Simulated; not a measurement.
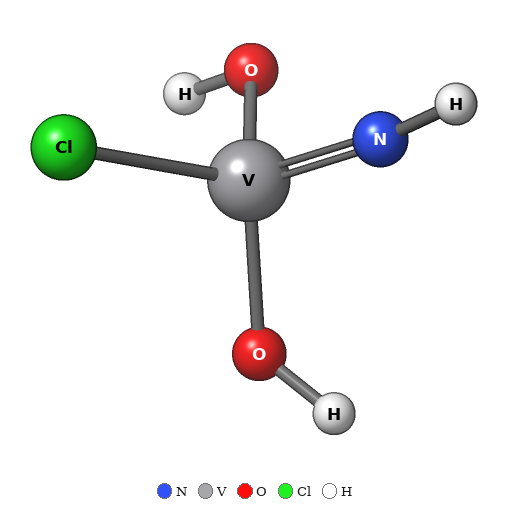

Starting geometry of the run.

Input:

```yaml
crystal:
  periodic: [false, false, false]
  atoms:
    - {symbol: N, position_ang: [-0.892224, 1.096534, 0.453331]}
    - {symbol: V, position_ang: [0.103120, 0.053811, -0.236512]}
    - {symbol: O, position_ang: [1.633815, 0.195173, 0.640417]}
    - {symbol: O, position_ang: [-0.544630, -1.573563, -0.113235]}
    - {symbol: Cl, position_ang: [0.363364, 0.589470, -2.325044]}
    - {symbol: H, position_ang: [-1.472733, 1.844466, 0.808939]}
    - {symbol: H, position_ang: [2.284138, -0.480632, 0.409627]}
    - {symbol: H, position_ang: [-1.382551, -1.782160, 0.306678]}
basis:
  gaussian: {orbitals: def2-SVP}
hamiltonian: {xc: {name: r2SCAN}}
md: {timestep: 1 fs, n_steps: 50, ensemble: nvt_nose_hoover, temperature: 300, initial_velocities: maxwell_boltzmann, seed: 162}
```

Command:

```sh
dft run in.yaml --threads 4 --pin off --events-out ev --progress --plain --max-ram 10444MiB
```

Output (its end):

```
mean field -43831.77658996 eV, -1610.7880794356 hartree, gradient 2.0e-5 eV, S^2 0.000000; 1 other end points of the search recorded, 0 dependent functions left out
the calculation of the forces begins
reference -43831.77662668 eV, -1610.7880807852 hartree; 33, 33 occupied and 73, 73 virtual orbitals, 1209 factors
md step    50: t =    50.00 fs  T =   119.6 K  F+E_penalty+E_count = -43831.77658996 eV  E_kin = 0.092747 eV  conserved = -43831.69676004 eV  (34 SCF iters)
Total energy: -43831.77662668 eV, -1610.7880807852 hartree
Atom 0 at    -0.928338     1.064679     0.566087 Å, force    -0.331943     0.191988    -0.135200 eV/Å
Atom 1 at     0.065180     0.081942    -0.248125 Å, force     1.402696     1.871625     0.318646 eV/Å
Atom 2 at     1.614044     0.117194     0.614779 Å, force    -0.482218     0.705745     0.157833 eV/Å
Atom 3 at    -0.459067    -1.513692    -0.068255 Å, force    -1.521617    -1.932998     0.100565 eV/Å
Atom 4 at     0.406888     0.570640    -2.361747 Å, force    -0.173923     0.070665     0.051454 eV/Å
Atom 5 at    -1.606382     1.717347     0.993611 Å, force     0.396121    -0.289110    -0.217846 eV/Å
Atom 6 at     2.236321    -0.516143     0.245280 Å, force     0.336420    -0.418468    -0.231692 eV/Å
Atom 7 at    -1.356813    -1.648925     0.290183 Å, force     0.374464    -0.199448    -0.043759 eV/Å
Dipole moment:    -0.403994    -0.232086     0.365368 e Å
```

Self-consistency was reached.

The run behind this (8 atoms in its input) took 76 s of wall time on 4 threads of Intel Xeon Platinum 8488C. The host was shared with other jobs. The program was a development build.
